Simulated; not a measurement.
Run report: CH$_{6}$AlFO$_{2}$, molecular dynamics (part 1 of 3)

CH$_{6}$AlFO$_{2}$, computed with RKS B3LYP/def2-SVP.

It belongs to a series of runs on one base structure; here: dynamics from the highest image of the converged band. Figures and captions count atoms from 1; the log counts them from 0 in places.

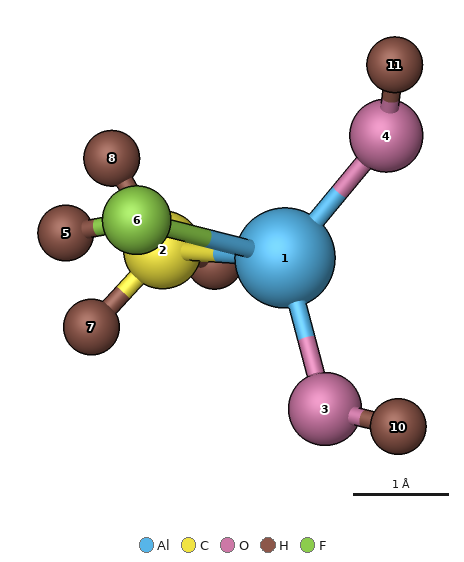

**Figure 1.** The starting structure (ball-and-stick view, seen at a tilt; atoms are numbered from 1 in the order of the input). Sticks mark near contacts.

Input
```yaml
crystal:
  periodic: [false, false, false]
  atoms:
    - { symbol: Al, position_ang: [-0.088206, -0.566167, 0.035098] }
    - { symbol: C, position_ang: [0.801999, 0.940763, -0.855161] }
    - { symbol: O, position_ang: [-1.424436, -1.217982, -0.822931] }
    - { symbol: O, position_ang: [0.73013, -1.533833, 1.173064] }
    - { symbol: H, position_ang: [-0.945372, 1.596323, 0.864135] }
    - { symbol: F, position_ang: [-1.116178, 0.790333, 1.311269] }
    - { symbol: H, position_ang: [0.112454, 1.591456, -1.423294] }
    - { symbol: H, position_ang: [1.403927, 1.576767, -0.18154] }
    - { symbol: H, position_ang: [1.510736, 0.539521, -1.601359] }
    - { symbol: H, position_ang: [-1.799285, -2.079174, -0.618268] }
    - { symbol: H, position_ang: [0.81413, -1.638209, 2.118887] }
basis:
  gaussian: { orbitals: def2-SVP }
hamiltonian:
  xc: b3lyp
md:
  timestep: 0.5
  n_steps: 200
  ensemble: nve
  temperature: 100.0
  initial_velocities: maxwell_boltzmann
  seed: 6857
```

Machine: 2 threads of Arm Neoverse V1, 24 GiB of memory available, shared host.

Run as:
```bash
dft run input.yaml --threads 2 --pin off --max-ram 3072MiB --backend cpu --events-out ev --progress --plain --runs-dir out
```

What the program printed
```
Engine: dft, aarch64-unknown-linux-gnu
Functional definition: B3LYP
  parameter a0 = 0.2
  parameter ax = 0.72
  parameter ac = 0.81
  exchange = (1 - a0 - ax)*slater_x + ax*b88_x + a0*exact_x
  correlation = (1 - ac)*vwn_rpa_c + ac*lyp_c
1069 factors; integrals over basis functions are off by at most 2.9e-4 eV
mean field evaluation 1: about -14522.9897 eV, gradient 9.1e1 eV
mean field evaluation 2: about -14501.0257 eV, gradient 1.4e2 eV
mean field evaluation 4: about -14538.4330 eV, gradient 5.8e0 eV
mean field evaluation 8: about -14538.5181 eV, gradient 5.3e-2 eV
mean field -14538.51809081 eV, -534.2806852758 hartree, gradient 1.6e-5 eV, S^2 0.000000; 0 other end points of the search recorded, 0 dependent functions left out
the calculation of the forces begins
reference -14538.51833807 eV, -534.2806943623 hartree; 25, 25 occupied and 79, 79 virtual orbitals, 1069 factors
md step     0: t =     0.00 fs  T =   100.0 K  F+E_penalty+E_count = -14538.51809081 eV  E_kin = 0.116334 eV  conserved = -14538.40175681 eV  (25 SCF iters)
these checks for a lower state are left out or cut short: starts, cluster_reference, orbital_swaps, neighbouring_geometries, increment
1069 factors; integrals over basis functions are off by at most 2.9e-4 eV
mean field evaluation 16: about -14538.5017 eV, gradient 7.5e-1 eV
mean field -14538.51649371 eV, -534.2806265835 hartree, gradient 4.1e-6 eV, S^2 0.000000; 0 other end points of the search recorded, 0 dependent functions left out
the calculation of the forces begins
reference -14538.51674120 eV, -534.2806356787 hartree; 25, 25 occupied and 79, 79 virtual orbitals, 1069 factors
md step     1: t =     0.50 fs  T =    98.6 K  F+E_penalty+E_count = -14538.51649371 eV  E_kin = 0.114761 eV  conserved = -14538.40173290 eV  (30 SCF iters)
[... from here on the SCF iterations and repeated set-up lines of each step are left out, up to the last step ...]
md step     2: t =     1.00 fs  T =    95.4 K  F+E_penalty+E_count = -14538.51266779 eV  E_kin = 0.111009 eV  conserved = -14538.40165909 eV  (29 SCF iters)
md step     3: t =     1.50 fs  T =    91.3 K  F+E_penalty+E_count = -14538.50778743 eV  E_kin = 0.106217 eV  conserved = -14538.40157043 eV  (29 SCF iters)
md step     4: t =     2.00 fs  T =    87.5 K  F+E_penalty+E_count = -14538.50325567 eV  E_kin = 0.101750 eV  conserved = -14538.40150542 eV  (28 SCF iters)
md step     5: t =     2.50 fs  T =    84.8 K  F+E_penalty+E_count = -14538.50010010 eV  E_kin = 0.098611 eV  conserved = -14538.40148933 eV  (29 SCF iters)
md step     6: t =     3.00 fs  T =    83.4 K  F+E_penalty+E_count = -14538.49857514 eV  E_kin = 0.097051 eV  conserved = -14538.40152424 eV  (29 SCF iters)
md step     7: t =     3.50 fs  T =    83.0 K  F+E_penalty+E_count = -14538.49812829 eV  E_kin = 0.096539 eV  conserved = -14538.40158888 eV  (29 SCF iters)
md step     8: t =     4.00 fs  T =    82.6 K  F+E_penalty+E_count = -14538.49773493 eV  E_kin = 0.096087 eV  conserved = -14538.40164764 eV  (29 SCF iters)
md step     9: t =     4.50 fs  T =    81.5 K  F+E_penalty+E_count = -14538.49645628 eV  E_kin = 0.094789 eV  conserved = -14538.40166686 eV  (29 SCF iters)
md step    10: t =     5.00 fs  T =    79.4 K  F+E_penalty+E_count = -14538.49396322 eV  E_kin = 0.092331 eV  conserved = -14538.40163248 eV  (29 SCF iters)
md step    11: t =     5.50 fs  T =    76.7 K  F+E_penalty+E_count = -14538.49075231 eV  E_kin = 0.089192 eV  conserved = -14538.40156000 eV  (29 SCF iters)
md step    12: t =     6.00 fs  T =    74.3 K  F+E_penalty+E_count = -14538.48790817 eV  E_kin = 0.086420 eV  conserved = -14538.40148803 eV  (29 SCF iters)
md step    13: t =     6.50 fs  T =    73.1 K  F+E_penalty+E_count = -14538.48651637 eV  E_kin = 0.085060 eV  conserved = -14538.40145616 eV  (28 SCF iters)
md step    14: t =     7.00 fs  T =    73.6 K  F+E_penalty+E_count = -14538.48706391 eV  E_kin = 0.085584 eV  conserved = -14538.40148040 eV  (27 SCF iters)
md step    15: t =     7.50 fs  T =    75.3 K  F+E_penalty+E_count = -14538.48919556 eV  E_kin = 0.087652 eV  conserved = -14538.40154394 eV  (28 SCF iters)
md step    16: t =     8.00 fs  T =    77.7 K  F+E_penalty+E_count = -14538.49196498 eV  E_kin = 0.090355 eV  conserved = -14538.40160975 eV  (28 SCF iters)
md step    17: t =     8.50 fs  T =    79.7 K  F+E_penalty+E_count = -14538.49439368 eV  E_kin = 0.092749 eV  conserved = -14538.40164465 eV  (26 SCF iters)
md step    18: t =     9.00 fs  T =    81.1 K  F+E_penalty+E_count = -14538.49597728 eV  E_kin = 0.094340 eV  conserved = -14538.40163721 eV  (29 SCF iters)
md step    19: t =     9.50 fs  T =    81.9 K  F+E_penalty+E_count = -14538.49686249 eV  E_kin = 0.095262 eV  conserved = -14538.40160026 eV  (29 SCF iters)
md step    20: t =    10.00 fs  T =    82.6 K  F+E_penalty+E_count = -14538.49764974 eV  E_kin = 0.096089 eV  conserved = -14538.40156040 eV  (29 SCF iters)
md step    21: t =    10.50 fs  T =    83.8 K  F+E_penalty+E_count = -14538.49897863 eV  E_kin = 0.097436 eV  conserved = -14538.40154297 eV  (28 SCF iters)
md step    22: t =    11.00 fs  T =    85.6 K  F+E_penalty+E_count = -14538.50112863 eV  E_kin = 0.099568 eV  conserved = -14538.40156014 eV  (29 SCF iters)
md step    23: t =    11.50 fs  T =    87.9 K  F+E_penalty+E_count = -14538.50382613 eV  E_kin = 0.102221 eV  conserved = -14538.40160559 eV  (29 SCF iters)
md step    24: t =    12.00 fs  T =    90.0 K  F+E_penalty+E_count = -14538.50634376 eV  E_kin = 0.104687 eV  conserved = -14538.40165690 eV  (29 SCF iters)
md step    25: t =    12.50 fs  T =    91.3 K  F+E_penalty+E_count = -14538.50785358 eV  E_kin = 0.106168 eV  conserved = -14538.40168531 eV  (29 SCF iters)
md step    26: t =    13.00 fs  T =    91.3 K  F+E_penalty+E_count = -14538.50787772 eV  E_kin = 0.106208 eV  conserved = -14538.40167021 eV  (29 SCF iters)
md step    27: t =    13.50 fs  T =    90.3 K  F+E_penalty+E_count = -14538.50660710 eV  E_kin = 0.104994 eV  conserved = -14538.40161283 eV  (29 SCF iters)
md step    28: t =    14.00 fs  T =    88.8 K  F+E_penalty+E_count = -14538.50488341 eV  E_kin = 0.103344 eV  conserved = -14538.40153942 eV  (29 SCF iters)
md step    29: t =    14.50 fs  T =    87.9 K  F+E_penalty+E_count = -14538.50379890 eV  E_kin = 0.102310 eV  conserved = -14538.40148907 eV  (28 SCF iters)
md step    30: t =    15.00 fs  T =    88.2 K  F+E_penalty+E_count = -14538.50410659 eV  E_kin = 0.102616 eV  conserved = -14538.40149028 eV  (28 SCF iters)
md step    31: t =    15.50 fs  T =    89.6 K  F+E_penalty+E_count = -14538.50579408 eV  E_kin = 0.104252 eV  conserved = -14538.40154169 eV  (28 SCF iters)
md step    32: t =    16.00 fs  T =    91.5 K  F+E_penalty+E_count = -14538.50810575 eV  E_kin = 0.106494 eV  conserved = -14538.40161223 eV  (28 SCF iters)
md step    33: t =    16.50 fs  T =    93.1 K  F+E_penalty+E_count = -14538.51001293 eV  E_kin = 0.108353 eV  conserved = -14538.40166021 eV  (28 SCF iters)
md step    34: t =    17.00 fs  T =    93.9 K  F+E_penalty+E_count = -14538.51084342 eV  E_kin = 0.109185 eV  conserved = -14538.40165824 eV  (29 SCF iters)
md step    35: t =    17.50 fs  T =    93.8 K  F+E_penalty+E_count = -14538.51069678 eV  E_kin = 0.109090 eV  conserved = -14538.40160709 eV  (27 SCF iters)
md step    36: t =    18.00 fs  T =    93.6 K  F+E_penalty+E_count = -14538.51042938 eV  E_kin = 0.108897 eV  conserved = -14538.40153282 eV  (26 SCF iters)
md step    37: t =    18.50 fs  T =    94.4 K  F+E_penalty+E_count = -14538.51124641 eV  E_kin = 0.109774 eV  conserved = -14538.40147226 eV  (25 SCF iters)
md step    38: t =    19.00 fs  T =    96.8 K  F+E_penalty+E_count = -14538.51412456 eV  E_kin = 0.112669 eV  conserved = -14538.40145538 eV  (25 SCF iters)
md step    39: t =    19.50 fs  T =   101.3 K  F+E_penalty+E_count = -14538.51933815 eV  E_kin = 0.117845 eV  conserved = -14538.40149273 eV  (24 SCF iters)
md step    40: t =    20.00 fs  T =   107.2 K  F+E_penalty+E_count = -14538.52629098 eV  E_kin = 0.124720 eV  conserved = -14538.40157122 eV  (25 SCF iters)
md step    41: t =    20.50 fs  T =   113.5 K  F+E_penalty+E_count = -14538.53372178 eV  E_kin = 0.132062 eV  conserved = -14538.40165934 eV  (26 SCF iters)
md step    42: t =    21.00 fs  T =   119.0 K  F+E_penalty+E_count = -14538.54019983 eV  E_kin = 0.138479 eV  conserved = -14538.40172039 eV  (26 SCF iters)
md step    43: t =    21.50 fs  T =   122.9 K  F+E_penalty+E_count = -14538.54470186 eV  E_kin = 0.142972 eV  conserved = -14538.40172955 eV  (26 SCF iters)
md step    44: t =    22.00 fs  T =   124.9 K  F+E_penalty+E_count = -14538.54700453 eV  E_kin = 0.145318 eV  conserved = -14538.40168700 eV  (25 SCF iters)
md step    45: t =    22.50 fs  T =   125.6 K  F+E_penalty+E_count = -14538.54769010 eV  E_kin = 0.146071 eV  conserved = -14538.40161946 eV  (26 SCF iters)
md step    46: t =    23.00 fs  T =   125.7 K  F+E_penalty+E_count = -14538.54774706 eV  E_kin = 0.146181 eV  conserved = -14538.40156615 eV  (26 SCF iters)
md step    47: t =    23.50 fs  T =   125.9 K  F+E_penalty+E_count = -14538.54797927 eV  E_kin = 0.146423 eV  conserved = -14538.40155640 eV  (26 SCF iters)
md step    48: t =    24.00 fs  T =   126.3 K  F+E_penalty+E_count = -14538.54856215 eV  E_kin = 0.146969 eV  conserved = -14538.40159285 eV  (26 SCF iters)
md step    49: t =    24.50 fs  T =   126.7 K  F+E_penalty+E_count = -14538.54899666 eV  E_kin = 0.147345 eV  conserved = -14538.40165181 eV  (26 SCF iters)
md step    50: t =    25.00 fs  T =   126.2 K  F+E_penalty+E_count = -14538.54845945 eV  E_kin = 0.146760 eV  conserved = -14538.40169930 eV  (25 SCF iters)
md step    51: t =    25.50 fs  T =   124.3 K  F+E_penalty+E_count = -14538.54631237 eV  E_kin = 0.144602 eV  conserved = -14538.40171035 eV  (26 SCF iters)
md step    52: t =    26.00 fs  T =   121.0 K  F+E_penalty+E_count = -14538.54247609 eV  E_kin = 0.140795 eV  conserved = -14538.40168080 eV  (26 SCF iters)
md step    53: t =    26.50 fs  T =   116.8 K  F+E_penalty+E_count = -14538.53749031 eV  E_kin = 0.135864 eV  conserved = -14538.40162589 eV  (26 SCF iters)
md step    54: t =    27.00 fs  T =   112.4 K  F+E_penalty+E_count = -14538.53227328 eV  E_kin = 0.130703 eV  conserved = -14538.40157054 eV  (26 SCF iters)
md step    55: t =    27.50 fs  T =   108.5 K  F+E_penalty+E_count = -14538.52772878 eV  E_kin = 0.126191 eV  conserved = -14538.40153734 eV  (26 SCF iters)
md step    56: t =    28.00 fs  T =   105.6 K  F+E_penalty+E_count = -14538.52438905 eV  E_kin = 0.122852 eV  conserved = -14538.40153730 eV  (26 SCF iters)
md step    57: t =    28.50 fs  T =   103.7 K  F+E_penalty+E_count = -14538.52224067 eV  E_kin = 0.120674 eV  conserved = -14538.40156622 eV  (26 SCF iters)
md step    58: t =    29.00 fs  T =   102.5 K  F+E_penalty+E_count = -14538.52079436 eV  E_kin = 0.119188 eV  conserved = -14538.40160673 eV  (26 SCF iters)
md step    59: t =    29.50 fs  T =   101.2 K  F+E_penalty+E_count = -14538.51936240 eV  E_kin = 0.117726 eV  conserved = -14538.40163632 eV  (26 SCF iters)
md step    60: t =    30.00 fs  T =    99.5 K  F+E_penalty+E_count = -14538.51741641 eV  E_kin = 0.115778 eV  conserved = -14538.40163861 eV  (26 SCF iters)
md step    61: t =    30.50 fs  T =    97.3 K  F+E_penalty+E_count = -14538.51484933 eV  E_kin = 0.113237 eV  conserved = -14538.40161270 eV  (25 SCF iters)
md step    62: t =    31.00 fs  T =    94.9 K  F+E_penalty+E_count = -14538.51199536 eV  E_kin = 0.110420 eV  conserved = -14538.40157534 eV  (26 SCF iters)
md step    63: t =    31.50 fs  T =    92.7 K  F+E_penalty+E_count = -14538.50938067 eV  E_kin = 0.107829 eV  conserved = -14538.40155184 eV  (26 SCF iters)
md step    64: t =    32.00 fs  T =    90.9 K  F+E_penalty+E_count = -14538.50734320 eV  E_kin = 0.105783 eV  conserved = -14538.40156020 eV  (25 SCF iters)
md step    65: t =    32.50 fs  T =    89.5 K  F+E_penalty+E_count = -14538.50575848 eV  E_kin = 0.104159 eV  conserved = -14538.40159940 eV  (26 SCF iters)
md step    66: t =    33.00 fs  T =    88.0 K  F+E_penalty+E_count = -14538.50405200 eV  E_kin = 0.102403 eV  conserved = -14538.40164935 eV  (26 SCF iters)
md step    67: t =    33.50 fs  T =    85.8 K  F+E_penalty+E_count = -14538.50149837 eV  E_kin = 0.099815 eV  conserved = -14538.40168310 eV  (26 SCF iters)
md step    68: t =    34.00 fs  T =    82.5 K  F+E_penalty+E_count = -14538.49762547 eV  E_kin = 0.095943 eV  conserved = -14538.40168252 eV  (27 SCF iters)
md step    69: t =    34.50 fs  T =    78.1 K  F+E_penalty+E_count = -14538.49248812 eV  E_kin = 0.090841 eV  conserved = -14538.40164748 eV  (27 SCF iters)
md step    70: t =    35.00 fs  T =    73.1 K  F+E_penalty+E_count = -14538.48666770 eV  E_kin = 0.085073 eV  conserved = -14538.40159470 eV  (27 SCF iters)
md step    71: t =    35.50 fs  T =    68.3 K  F+E_penalty+E_count = -14538.48101198 eV  E_kin = 0.079463 eV  conserved = -14538.40154859 eV  (26 SCF iters)
md step    72: t =    36.00 fs  T =    64.2 K  F+E_penalty+E_count = -14538.47625482 eV  E_kin = 0.074725 eV  conserved = -14538.40152961 eV  (26 SCF iters)
md step    73: t =    36.50 fs  T =    61.2 K  F+E_penalty+E_count = -14538.47269674 eV  E_kin = 0.071151 eV  conserved = -14538.40154524 eV  (27 SCF iters)
md step    74: t =    37.00 fs  T =    58.9 K  F+E_penalty+E_count = -14538.47008885 eV  E_kin = 0.068502 eV  conserved = -14538.40158662 eV  (27 SCF iters)
md step    75: t =    37.50 fs  T =    56.9 K  F+E_penalty+E_count = -14538.46777465 eV  E_kin = 0.066143 eV  conserved = -14538.40163163 eV  (26 SCF iters)
md step    76: t =    38.00 fs  T =    54.5 K  F+E_penalty+E_count = -14538.46503900 eV  E_kin = 0.063385 eV  conserved = -14538.40165398 eV  (26 SCF iters)
md step    77: t =    38.50 fs  T =    51.5 K  F+E_penalty+E_count = -14538.46151942 eV  E_kin = 0.059884 eV  conserved = -14538.40163565 eV  (26 SCF iters)
md step    78: t =    39.00 fs  T =    48.1 K  F+E_penalty+E_count = -14538.45748523 eV  E_kin = 0.055908 eV  conserved = -14538.40157748 eV  (26 SCF iters)
md step    79: t =    39.50 fs  T =    45.0 K  F+E_penalty+E_count = -14538.45382162 eV  E_kin = 0.052320 eV  conserved = -14538.40150181 eV  (26 SCF iters)
md step    80: t =    40.00 fs  T =    43.2 K  F+E_penalty+E_count = -14538.45168404 eV  E_kin = 0.050241 eV  conserved = -14538.40144313 eV  (26 SCF iters)
md step    81: t =    40.50 fs  T =    43.4 K  F+E_penalty+E_count = -14538.45196973 eV  E_kin = 0.050540 eV  conserved = -14538.40143021 eV  (26 SCF iters)
md step    82: t =    41.00 fs  T =    45.9 K  F+E_penalty+E_count = -14538.45487918 eV  E_kin = 0.053409 eV  conserved = -14538.40146995 eV  (26 SCF iters)
md step    83: t =    41.50 fs  T =    50.1 K  F+E_penalty+E_count = -14538.45981117 eV  E_kin = 0.058268 eV  conserved = -14538.40154351 eV  (25 SCF iters)
md step    84: t =    42.00 fs  T =    55.0 K  F+E_penalty+E_count = -14538.46565002 eV  E_kin = 0.064033 eV  conserved = -14538.40161710 eV  (26 SCF iters)
md step    85: t =    42.50 fs  T =    59.8 K  F+E_penalty+E_count = -14538.47128256 eV  E_kin = 0.069623 eV  conserved = -14538.40166001 eV  (26 SCF iters)
md step    86: t =    43.00 fs  T =    64.0 K  F+E_penalty+E_count = -14538.47606960 eV  E_kin = 0.074410 eV  conserved = -14538.40165923 eV  (26 SCF iters)
md step    87: t =    43.50 fs  T =    67.4 K  F+E_penalty+E_count = -14538.48004767 eV  E_kin = 0.078424 eV  conserved = -14538.40162330 eV  (27 SCF iters)
md step    88: t =    44.00 fs  T =    70.7 K  F+E_penalty+E_count = -14538.48379579 eV  E_kin = 0.082220 eV  conserved = -14538.40157602 eV  (26 SCF iters)
```

Cost: the B3LYP/def2-SVP dynamics run behind this (11 atoms in its input) took 9 min (wall time) on 2 threads of Arm Neoverse V1. The machine was shared with other jobs. The program was a development build.
